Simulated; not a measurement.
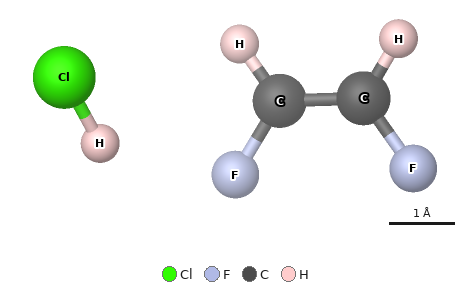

*The starting structure (ball-and-stick view, seen on its broad side).*

Bond lengths as drawn: Cl–H 1.28 Å, C–C 1.32 Å, C–F 1.33 to 1.34 Å and C–H 1.08 Å.

# Run report: C2H3ClF2, geometry relaxation

- system: C2H3ClF2
- method: RKS PBE-D4/def2-SVP

The geometry comes from this level: GFN2-xTB.

Output:
```
The last accepted step is kept in [file] (removed where the run ends without a failure and the disk answers)
Engine: dft, aarch64-unknown-linux-gnu
Functional definition: PBE
  parameter kappa = 0.804
  parameter beta = 0.06672455060314922
  exchange = pbe_x(kappa = kappa, mu = beta*pi^2/3)
  correlation = pbe_c(beta = beta)
981 factors; their error is unknown
mean field evaluation 1: about -20052.3409 eV, gradient 3.5e1 eV
mean field evaluation 2: about -20052.0868 eV, gradient 3.6e1 eV
mean field evaluation 4: about -20055.3590 eV, gradient 2.7e0 eV
mean field evaluation 8: about -20055.3689 eV, gradient 7.0e-2 eV
mean field evaluation 16: about -20055.3066 eV, gradient 1.0e-4 eV
mean field -20055.30659750 eV, -737.0189234830 hartree, gradient 5.7e-6 eV, S^2 0.000000; 0 other end points of the search recorded, 0 dependent functions left out
the calculation of the forces begins
reference -20055.30662300 eV, -737.0189244200 hartree; 25, 25 occupied and 64, 64 virtual orbitals, 981 factors
relax step   1: F+E_penalty+E_count = -20055.41572830 eV  Δ(F+E_penalty+E_count) = +0.000e0 eV  max|allowed force component| = 9.675e-1 eV/Å  Δτ_max = 0.0000 Å  (28 SCF iters, accepted)
these checks for a lower state are left out or cut short: starts, cluster_reference, orbital_swaps, neighbouring_geometries, increment
981 factors; their error is unknown
mean field -20055.36101217 eV, -737.0209231853 hartree, gradient 2.3e-5 eV, S^2 0.000000; 0 other end points of the search recorded, 0 dependent functions left out
the calculation of the forces begins
reference -20055.36103752 eV, -737.0209241168 hartree; 25, 25 occupied and 64, 64 virtual orbitals, 981 factors
relax step   2: F+E_penalty+E_count = -20055.47247827 eV  Δ(F+E_penalty+E_count) = -5.675e-2 eV  max|allowed force component| = 3.065e-1 eV/Å  Δτ_max = 0.1916 Å  (29 SCF iters, accepted)
these checks for a lower state are left out or cut short: starts, cluster_reference, orbital_swaps, neighbouring_geometries, increment
981 factors; their error is unknown
mean field evaluation 32: about -20055.3677 eV, gradient 1.7e-5 eV
mean field -20055.36774382 eV, -737.0211705688 hartree, gradient 1.7e-5 eV, S^2 0.000000; 0 other end points of the search recorded, 0 dependent functions left out
the calculation of the forces begins
reference -20055.36776938 eV, -737.0211715081 hartree; 25, 25 occupied and 64, 64 virtual orbitals, 981 factors
relax step   3: F+E_penalty+E_count = -20055.47789208 eV  Δ(F+E_penalty+E_count) = -5.414e-3 eV  max|allowed force component| = 2.502e-1 eV/Å  Δτ_max = 0.1130 Å  (29 SCF iters, accepted)
these checks for a lower state are left out or cut short: starts, cluster_reference, orbital_swaps, neighbouring_geometries, increment
981 factors; their error is unknown
mean field -20055.36928485 eV, -737.0212272007 hartree, gradient 1.5e-5 eV, S^2 0.000000; 0 other end points of the search recorded, 0 dependent functions left out
the calculation of the forces begins
reference -20055.36931038 eV, -737.0212281387 hartree; 25, 25 occupied and 64, 64 virtual orbitals, 981 factors
relax step   4: F+E_penalty+E_count = -20055.48070432 eV  Δ(F+E_penalty+E_count) = -2.812e-3 eV  max|allowed force component| = 1.408e-1 eV/Å  Δτ_max = 0.0569 Å  (29 SCF iters, accepted)
these checks for a lower state are left out or cut short: starts, cluster_reference, orbital_swaps, neighbouring_geometries, increment
981 factors; their error is unknown
mean field -20055.37291779 eV, -737.0213607088 hartree, gradient 1.5e-5 eV, S^2 0.000000; 0 other end points of the search recorded, 0 dependent functions left out
the calculation of the forces begins
reference -20055.37294308 eV, -737.0213616380 hartree; 25, 25 occupied and 64, 64 virtual orbitals, 981 factors
relax step   5: F+E_penalty+E_count = -20055.48404063 eV  Δ(F+E_penalty+E_count) = -3.336e-3 eV  max|allowed force component| = 6.749e-2 eV/Å  Δτ_max = 0.0662 Å  (30 SCF iters, accepted)
these checks for a lower state are left out or cut short: starts, cluster_reference, orbital_swaps, neighbouring_geometries, increment
981 factors; their error is unknown
mean field -20055.37621859 eV, -737.0214820110 hartree, gradient 2.4e-5 eV, S^2 0.000000; 0 other end points of the search recorded, 0 dependent functions left out
the calculation of the forces begins
reference -20055.37624384 eV, -737.0214829390 hartree; 25, 25 occupied and 64, 64 virtual orbitals, 981 factors
relax step   6: F+E_penalty+E_count = -20055.48615928 eV  Δ(F+E_penalty+E_count) = -2.119e-3 eV  max|allowed force component| = 2.865e-1 eV/Å  Δτ_max = 0.1413 Å  (29 SCF iters, accepted)
these checks for a lower state are left out or cut short: starts, cluster_reference, orbital_swaps, neighbouring_geometries, increment
981 factors; their error is unknown
mean field -20055.37762016 eV, -737.0215335178 hartree, gradient 1.6e-5 eV, S^2 0.000000; 0 other end points of the search recorded, 0 dependent functions left out
the calculation of the forces begins
reference -20055.37764534 eV, -737.0215344431 hartree; 25, 25 occupied and 64, 64 virtual orbitals, 981 factors
relax step   7: F+E_penalty+E_count = -20055.48788468 eV  Δ(F+E_penalty+E_count) = -1.725e-3 eV  max|allowed force component| = 1.494e-1 eV/Å  Δτ_max = 0.0325 Å  (31 SCF iters, accepted)
these checks for a lower state are left out or cut short: starts, cluster_reference, orbital_swaps, neighbouring_geometries, increment
981 factors; their error is unknown
mean field evaluation 64: about -20055.3784 eV, gradient 8.1e-5 eV
mean field -20055.37841657 eV, -737.0215627853 hartree, gradient 1.5e-5 eV, S^2 0.000000; 0 other end points of the search recorded, 0 dependent functions left out
the calculation of the forces begins
reference -20055.37844176 eV, -737.0215637107 hartree; 25, 25 occupied and 64, 64 virtual orbitals, 981 factors
relax step   8: F+E_penalty+E_count = -20055.48892737 eV  Δ(F+E_penalty+E_count) = -1.043e-3 eV  max|allowed force component| = 1.477e-2 eV/Å  Δτ_max = 0.0373 Å  (30 SCF iters, accepted)
these checks for a lower state are left out or cut short: starts, cluster_reference, orbital_swaps, neighbouring_geometries, increment
981 factors; their error is unknown
mean field -20055.37916361 eV, -737.0215902386 hartree, gradient 1.5e-5 eV, S^2 0.000000; 0 other end points of the search recorded, 0 dependent functions left out
the calculation of the forces begins
reference -20055.37918886 eV, -737.0215911664 hartree; 25, 25 occupied and 64, 64 virtual orbitals, 981 factors
relax step   9: F+E_penalty+E_count = -20055.48950213 eV  Δ(F+E_penalty+E_count) = -5.748e-4 eV  max|allowed force component| = 4.275e-2 eV/Å  Δτ_max = 0.0730 Å  (29 SCF iters, accepted)
these checks for a lower state are left out or cut short: starts, cluster_reference, orbital_swaps, neighbouring_geometries, increment
981 factors; their error is unknown
mean field -20055.37929064 eV, -737.0215949066 hartree, gradient 1.6e-5 eV, S^2 0.000000; 0 other end points of the search recorded, 0 dependent functions left out
the calculation of the forces begins
reference -20055.37931594 eV, -737.0215958363 hartree; 25, 25 occupied and 64, 64 virtual orbitals, 981 factors
relax step  10: F+E_penalty+E_count = -20055.48967709 eV  Δ(F+E_penalty+E_count) = -1.750e-4 eV  max|allowed force component| = 3.766e-2 eV/Å  Δτ_max = 0.0287 Å  (30 SCF iters, accepted)
these checks for a lower state are left out or cut short: starts, cluster_reference, orbital_swaps, neighbouring_geometries, increment
981 factors; their error is unknown
mean field -20055.37933537 eV, -737.0215965505 hartree, gradient 1.6e-5 eV, S^2 0.000000; 0 other end points of the search recorded, 0 dependent functions left out
the calculation of the forces begins
reference -20055.37936068 eV, -737.0215974806 hartree; 25, 25 occupied and 64, 64 virtual orbitals, 981 factors
relax step  11: F+E_penalty+E_count = -20055.48973013 eV  Δ(F+E_penalty+E_count) = -5.304e-5 eV  max|allowed force component| = 1.114e-2 eV/Å  Δτ_max = 0.0169 Å  (31 SCF iters, accepted)
981 factors; their error is unknown
mean field evaluation 96: about -20055.4416 eV, gradient 5.0e-1 eV
```

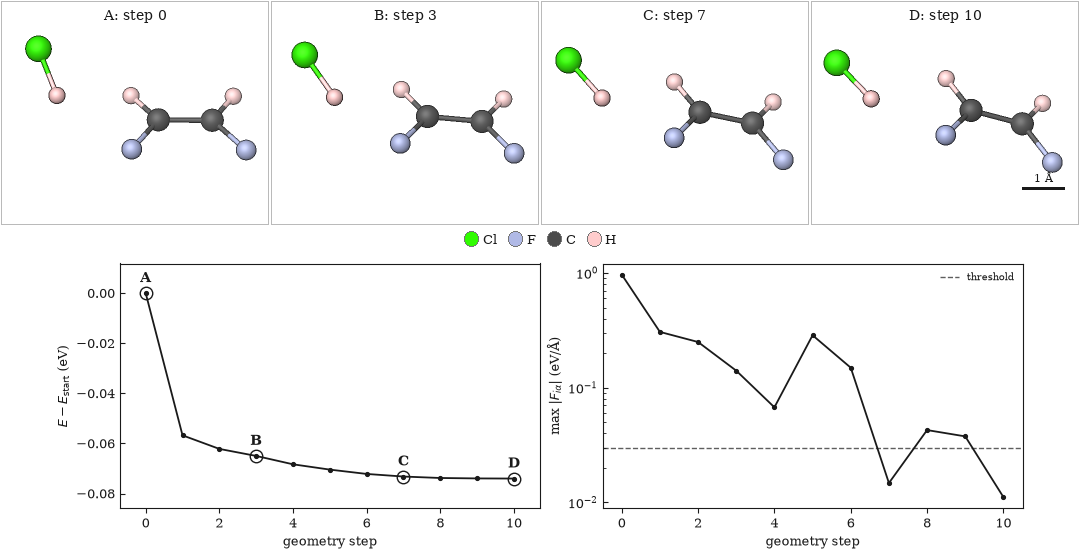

*Frames of the relaxation (ball-and-stick view, seen at a tilt) above the curves, on which the letters mark them (the first geometry is step 0 here and step 1 in the log).*

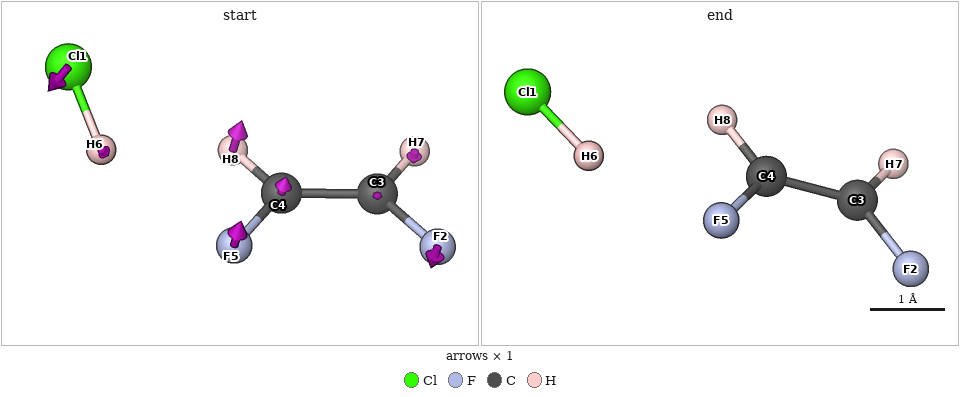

*Before (left) and after (right) the relaxation, at one scale (ball-and-stick view, seen at a tilt). The pink arrows give the displacements, at true length.*

H8 moves most after the best rigid fit: 0.52 Å. By element the largest moves are H 0.52 Å, Cl 0.50 Å, F 0.46 Å, C 0.30 Å. Among the contacts that change: Cl1–H6 1.278 → 1.302 Å, C3–H7 1.079 → 1.102 Å, C3–C4 1.320 → 1.341 Å, C4–F5 1.341 → 1.353 Å. Over 10 geometry steps the energy falls by 0.074 eV. The largest force component goes from 0.97 to 0.011 eV/Å. (Atoms are counted from 1 in the order of the input.)

```
mean field -20055.37933537 eV, -737.0215965505 hartree, gradient 1.8e-5 eV, S^2 0.000000; 1 other end points of the search recorded, 0 dependent functions left out
the calculation of the forces begins
reference -20055.37936068 eV, -737.0215974806 hartree; 25, 25 occupied and 64, 64 virtual orbitals, 981 factors
Total energy: -20055.48975544 eV, -737.0256544132 hartree
Atom 0 at    -0.559725     1.406852    -2.356768 Å, force     0.004736     0.008379    -0.008330 eV/Å
Atom 1 at     0.493094    -1.756023     2.377691 Å, force     0.003481     0.002443    -0.001607 eV/Å
Atom 2 at     1.156767    -0.978813     1.516487 Å, force    -0.011137    -0.007476     0.004612 eV/Å
Atom 3 at     0.573291    -0.366496     0.475654 Å, force     0.008211     0.008633    -0.009358 eV/Å
Atom 4 at    -0.748527    -0.489913     0.214371 Å, force    -0.003593    -0.003503     0.005614 eV/Å
Atom 5 at    -1.057598     0.633075    -1.435375 Å, force    -0.005025    -0.008514     0.007438 eV/Å
Atom 6 at     2.234204    -0.871052     1.719079 Å, force     0.000032     0.003047    -0.003340 eV/Å
Atom 7 at     1.114663     0.274249    -0.236408 Å, force     0.003295    -0.003009     0.004972 eV/Å
Dipole moment:     0.287000    -0.042549     0.154993 e Å
```

Trajectory as extended XYZ (Å, eV, eV/Å), 11 frames, from step=1 to step=11:
```
8
Properties=species:S:1:pos:R:3:forces:R:3 step=1 energy=-20055.41573
Cl   -0.5643    1.7704   -1.9897    0.3165   0.5054  -0.2724
F     0.4504   -1.4425    2.5294   -0.2575  -0.1401   0.1886
C     1.1408   -0.8832    1.5350   -0.1226  -0.3593   0.9675
C     0.6334   -0.6283    0.3432   -0.5595   0.0305  -0.7131
F    -0.6348   -0.9023    0.0041   -0.4307  -0.0932  -0.0100
H    -1.1728    0.7639   -1.4898   -0.2892  -0.5641   0.3198
H     2.1606   -0.6524    1.8004    0.8132   0.2219   0.0414
H     1.1928   -0.1736   -0.4578    0.5298   0.3987  -0.5218
8
Properties=species:S:1:pos:R:3:forces:R:3 step=2 energy=-20055.47248
Cl   -0.5633    1.6921   -2.0183   -0.0758  -0.1278   0.0796
F     0.4184   -1.4531    2.5022   -0.0651  -0.0279  -0.0214
C     1.1228   -0.8796    1.5201   -0.1197  -0.1522   0.3065
C     0.6170   -0.5974    0.3156    0.0581   0.0993  -0.1530
F    -0.6596   -0.8557   -0.0256   -0.2402  -0.0533   0.0179
H    -1.0812    0.7083   -1.3310    0.0678   0.1077  -0.0840
H     2.1624   -0.6610    1.7866    0.2166   0.0805  -0.0486
H     1.1897   -0.1016   -0.4749    0.1581   0.0738  -0.0971
8
Properties=species:S:1:pos:R:3:forces:R:3 step=3 energy=-20055.47789
Cl   -0.6420    1.6775   -2.0980   -0.0933  -0.2502   0.1938
F     0.4026   -1.4856    2.4959    0.0197   0.0437  -0.0776
C     1.1272   -0.8992    1.5351   -0.0682  -0.0713   0.0528
C     0.6311   -0.5661    0.3330    0.1364   0.0445  -0.0031
F    -0.6567   -0.7850   -0.0129   -0.0394  -0.0052   0.0371
H    -1.0674    0.7001   -1.3312    0.0951   0.2254  -0.1896
H     2.1810   -0.7152    1.8022   -0.0311   0.0155  -0.0542
H     1.2303   -0.0745   -0.4495   -0.0192  -0.0024   0.0408
8
Properties=species:S:1:pos:R:3:forces:R:3 step=4 energy=-20055.48070
Cl   -0.6107    1.6301   -2.0956   -0.0729  -0.1228   0.0855
F     0.4051   -1.5076    2.4804    0.0295   0.0184  -0.0588
C     1.1291   -0.9084    1.5281   -0.0639   0.0031  -0.0105
C     0.6257   -0.5376    0.3394    0.1189   0.0276   0.0439
F    -0.6696   -0.7378    0.0037    0.0118  -0.0295   0.0546
H    -1.0816    0.6730   -1.3369    0.0794   0.1408  -0.1147
H     2.1868   -0.7338    1.7894   -0.0532  -0.0094  -0.0394
H     1.2214   -0.0260   -0.4337   -0.0496  -0.0282   0.0393
8
Properties=species:S:1:pos:R:3:forces:R:3 step=5 energy=-20055.48404
Cl   -0.6105    1.5970   -2.1508   -0.0089  -0.0132   0.0042
F     0.4228   -1.5519    2.4700    0.0195   0.0031  -0.0372
C     1.1341   -0.9219    1.5295   -0.0543   0.0175  -0.0412
C     0.6153   -0.5102    0.3614    0.0581  -0.0056   0.0675
F    -0.6855   -0.7028    0.0405    0.0216  -0.0007   0.0282
H    -1.0625    0.6723   -1.3509    0.0069   0.0212  -0.0273
H     2.1952   -0.7581    1.7780   -0.0137  -0.0019  -0.0088
H     1.1972    0.0275   -0.4030   -0.0290  -0.0205   0.0144
8
Properties=species:S:1:pos:R:3:forces:R:3 step=6 energy=-20055.48616
Cl   -0.6095    1.5312   -2.2710    0.0280   0.0231  -0.0290
F     0.4633   -1.6582    2.4453    0.0404   0.0774  -0.1011
C     1.1488   -0.9539    1.5369   -0.1329   0.0741  -0.2473
C     0.5977   -0.4430    0.4185    0.0139  -0.1515   0.2865
F    -0.7173   -0.6019    0.1303    0.0932   0.0270   0.0011
H    -1.0531    0.6583   -1.4148   -0.0296  -0.0355   0.0365
H     2.2196   -0.8216    1.7590   -0.0015   0.0030   0.0110
H     1.1566    0.1410   -0.3295   -0.0114  -0.0177   0.0421
8
Properties=species:S:1:pos:R:3:forces:R:3 step=7 energy=-20055.48788
Cl   -0.5889    1.5076   -2.2797   -0.0050  -0.0162   0.0182
F     0.4677   -1.6665    2.4360    0.0159   0.0269  -0.0573
C     1.1494   -0.9566    1.5308   -0.0654   0.0604  -0.1141
C     0.5940   -0.4388    0.4215    0.0062  -0.0837   0.1494
F    -0.7193   -0.6005    0.1335    0.0343   0.0206   0.0010
H    -1.0643    0.6698   -1.4020    0.0055   0.0067  -0.0182
H     2.2188   -0.8182    1.7552    0.0090  -0.0016   0.0025
H     1.1488    0.1552   -0.3207   -0.0004  -0.0131   0.0185
8
Properties=species:S:1:pos:R:3:forces:R:3 step=8 energy=-20055.48893
Cl   -0.5825    1.4852   -2.2907    0.0015  -0.0008  -0.0025
F     0.4716   -1.6858    2.4191    0.0037  -0.0033   0.0033
C     1.1507   -0.9603    1.5259   -0.0093  -0.0019  -0.0022
C     0.5884   -0.4204    0.4346   -0.0069   0.0112  -0.0148
F    -0.7271   -0.5693    0.1524    0.0120  -0.0022   0.0122
H    -1.0586    0.6512   -1.4105   -0.0021   0.0004  -0.0041
H     2.2224   -0.8310    1.7453    0.0014  -0.0021  -0.0007
H     1.1412    0.1824   -0.3015   -0.0002  -0.0012   0.0088
8
Properties=species:S:1:pos:R:3:forces:R:3 step=9 energy=-20055.48950
Cl   -0.5695    1.4366   -2.3374   -0.0123  -0.0224   0.0279
F     0.4861   -1.7314    2.3956    0.0171   0.0160  -0.0203
C     1.1554   -0.9727    1.5214   -0.0427   0.0017  -0.0208
C     0.5789   -0.3879    0.4600    0.0163   0.0030   0.0129
F    -0.7407   -0.5212    0.1902    0.0112  -0.0054   0.0153
H    -1.0577    0.6442   -1.4243    0.0118   0.0197  -0.0290
H     2.2308   -0.8565    1.7309   -0.0052   0.0017  -0.0047
H     1.1228    0.2407   -0.2617    0.0039  -0.0144   0.0187
8
Properties=species:S:1:pos:R:3:forces:R:3 step=10 energy=-20055.48968
Cl   -0.5637    1.4203   -2.3474   -0.0054  -0.0101   0.0104
F     0.4902   -1.7466    2.3847    0.0135   0.0099  -0.0141
C     1.1566   -0.9771    1.5181   -0.0377   0.0028  -0.0107
C     0.5752   -0.3730    0.4706    0.0178   0.0000   0.0036
F    -0.7462   -0.4984    0.2066    0.0065  -0.0066   0.0141
H    -1.0570    0.6314   -1.4351    0.0053   0.0106  -0.0116
H     2.2336   -0.8677    1.7227   -0.0038   0.0027  -0.0049
H     1.1175    0.2630   -0.2455    0.0038  -0.0092   0.0131
8
Properties=species:S:1:pos:R:3:forces:R:3 step=11 energy=-20055.48973
Cl   -0.5597    1.4069   -2.3568    0.0047   0.0084  -0.0083
F     0.4931   -1.7560    2.3777    0.0035   0.0024  -0.0016
C     1.1568   -0.9788    1.5165   -0.0111  -0.0075   0.0046
C     0.5733   -0.3665    0.4757    0.0082   0.0086  -0.0094
F    -0.7485   -0.4899    0.2144   -0.0036  -0.0035   0.0056
H    -1.0576    0.6331   -1.4354   -0.0050  -0.0085   0.0074
H     2.2342   -0.8711    1.7191    0.0000   0.0030  -0.0033
H     1.1147    0.2742   -0.2364    0.0033  -0.0030   0.0050
```

The run was set up as follows.

Input file:
```yaml
crystal:
  periodic: [false, false, false]
  atoms:
    - { symbol: Cl, position_ang: [-0.56426, 1.7704, -1.98975] }
    - { symbol: F, position_ang: [0.45039, -1.44255, 2.52943] }
    - { symbol: C, position_ang: [1.14085, -0.88316, 1.53497] }
    - { symbol: C, position_ang: [0.6334, -0.62833, 0.34321] }
    - { symbol: F, position_ang: [-0.63478, -0.90235, 0.00407] }
    - { symbol: H, position_ang: [-1.17283, 0.76389, -1.48981] }
    - { symbol: H, position_ang: [2.16056, -0.65244, 1.8004] }
    - { symbol: H, position_ang: [1.19284, -0.17358, -0.45779] }
basis:
  gaussian: { orbitals: def2-SVP }
hamiltonian:
  xc: pbe
  dispersion: d4
relax:
  f_tol: 0.03
  max_steps: 200
```

Command:
```bash
dft run input.yaml --threads 4 --pin off --max-ram 10240MiB --backend cpu --events-out ev --progress --plain --runs-dir out
```

Summary:

| quantity | value |
| --- | --- |
| outcome | converged |
| total energy | −20055.4898 eV |
| mean-field energy | −20055.3794 eV |
| SCF solution under orbital rotations | stable |
| largest force (length of the vector) at the end | 0.015 eV/Å |
| hardware | 4 threads of Arm Neoverse V1, 112 GiB of memory available, shared host |
| wall time | 9.5 s (CPU time 32 s) |
| peak memory | 0.13 GiB |
